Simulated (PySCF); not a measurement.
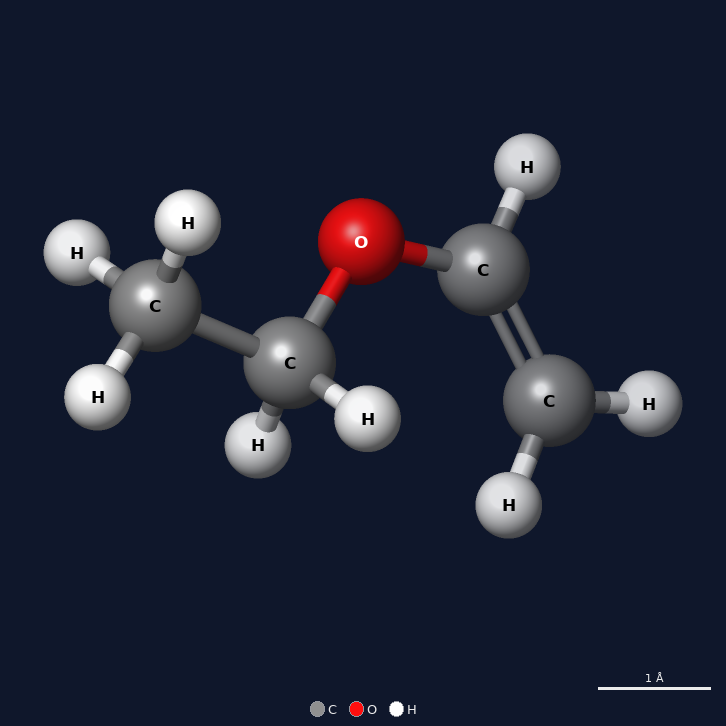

(Drawn from a calculation with PySCF.)

A ball-and-stick model of a molecule.

> Which formula does it have?

C4H8O, 13 atoms: 4 carbon, 8 hydrogen and 1 oxygen.

> Write the SMILES.

C=COCC

> Name some functional groups or characteristic bonds that it holds.

Among them: ether, alkene.

> Count the bonded pairs by element.

8 C–H, 2 C–C, 2 C–O.

Time and hardware: the PBE0-D3(BJ)/def2-SVP geometry optimisation behind this (13 atoms in its input) took 30 s on one thread of Arm Neoverse V1, with a peak memory of 0.43 GiB. The host was shared with other jobs.
